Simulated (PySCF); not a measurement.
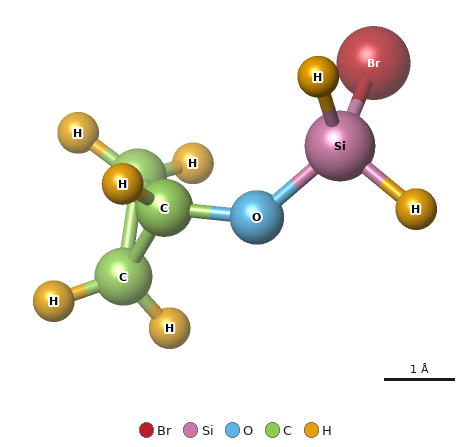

*The input geometry (ball-and-stick view, seen at a tilt).*

Bond lengths as drawn: Br–Si 2.21 Å, C–C 1.49 to 1.50 Å, C–H 1.08 to 1.09 Å, C–O 1.38 Å, H–Si 1.44 to 1.45 Å and O–Si 1.61 Å.

# C$_{3}$H$_{7}$BrOSi: NMR shielding calculation

The run: NMR shielding calculation of C$_{3}$H$_{7}$BrOSi. Method and program: GIAO OPBE/6-31G NMR shielding, non-relativistic, gas phase (PySCF 2.14.0).

The run did not end well. The geometry comes from this level: GFN2-xTB.

**Input**
```
{"job": {"kind": "nmr", "xc": "OPBE", "basis": "6-31G", "pop": false, "scf": {"diis": false, "max_cycle": 66}}, "charge": 0, "multiplicity": 1}
Br     1.704273     2.407771    -0.878165
Si     2.171074     0.368093    -0.155144
O      0.861702    -0.560073    -0.170727
C     -0.350469    -0.535844     0.497258
C     -1.385490     0.481897     0.134881
C     -1.572921    -0.958666    -0.251125
H      2.729367     0.585301     1.169413
H      2.985669    -0.281638    -1.155598
H     -0.246658    -0.820999     1.539584
H     -1.149941     1.184990    -0.649078
H     -1.991530     0.895079     0.926032
H     -2.311707    -1.550086     0.266313
H     -1.447757    -1.215339    -1.291370
```

The first line tells a small driver script what to run in PySCF; the rest is the geometry in Å.

Run on 1 CPU thread, shared host.

Launched with:
```bash
OMP_NUM_THREADS=1 python <driver script> task.json out
```

**What the program printed**
```
final grid: 107440 points
cycle   1  E = -3057.4096272793  dE = -2.038e-01  |g| = 7.993e-01  |ddm| = 3.520e+00
cycle   2  E = -3056.9338138874  dE =  4.758e-01  |g| = 1.675e+00  |ddm| = 3.080e+00
cycle   3  E = -3056.1948340349  dE =  7.390e-01  |g| = 2.484e+00  |ddm| = 4.136e+00
cycle   4  E = -3048.3685383829  dE =  7.826e+00  |g| = 4.092e+00  |ddm| = 1.296e+01
cycle   5  E = -3016.2150437323  dE =  3.215e+01  |g| = 8.232e+00  |ddm| = 2.069e+01
cycle   6  E = -2980.3824403815  dE =  3.583e+01  |g| = 6.023e+00  |ddm| = 1.233e+02
cycle   7  E = -2721.3190084148  dE =  2.591e+02  |g| = 1.333e+01  |ddm| = 1.541e+02
cycle   8  E = -2781.3530046008  dE = -6.003e+01  |g| = 4.037e+00  |ddm| = 1.265e+02
cycle   9  E = -2384.1784224198  dE =  3.972e+02  |g| = 1.210e+01  |ddm| = 2.766e+02
cycle  10  E = -2737.0053877945  dE = -3.528e+02  |g| = 3.685e+00  |ddm| = 2.781e+02
[... 46 cycles left out ...]
cycle  57  E = -2383.1839436962  dE =  3.538e+02  |g| = 1.183e+01  |ddm| = 2.858e+02
cycle  58  E = -2737.0004893143  dE = -3.538e+02  |g| = 3.689e+00  |ddm| = 2.858e+02
cycle  59  E = -2383.1839436962  dE =  3.538e+02  |g| = 1.183e+01  |ddm| = 2.858e+02
cycle  60  E = -2737.0004893143  dE = -3.538e+02  |g| = 3.689e+00  |ddm| = 2.858e+02
cycle  61  E = -2383.1839436962  dE =  3.538e+02  |g| = 1.183e+01  |ddm| = 2.858e+02
cycle  62  E = -2737.0004893143  dE = -3.538e+02  |g| = 3.689e+00  |ddm| = 2.858e+02
cycle  63  E = -2383.1839436962  dE =  3.538e+02  |g| = 1.183e+01  |ddm| = 2.858e+02
cycle  64  E = -2737.0004893143  dE = -3.538e+02  |g| = 3.689e+00  |ddm| = 2.858e+02
cycle  65  E = -2383.1839436962  dE =  3.538e+02  |g| = 1.183e+01  |ddm| = 2.858e+02
cycle  66  E = -2737.0004893143  dE = -3.538e+02  |g| = 3.689e+00  |ddm| = 2.858e+02
SCF not converged, last energy = -2737.0004893143
```

**Outcome**

| quantity | value |
| --- | --- |
| outcome | not converged |
| total energy | −2737.000489 hartree |
| HOMO | −65.29 eV |
| LUMO | −60.69 eV |
| dipole moment | 510.00 D |
| wall time | 73 s |
| peak memory | 0.45 GiB |

**What went wrong**

Some settings of this run were drawn to be unusual or wrong. The run did not converge. At least one of its steps failed, so the values that rest on that step are not results. Spin–orbit coupling is left out, which matters for the heavy atoms.

Hardware: one thread of Arm Neoverse N1. The machine was shared with other jobs.
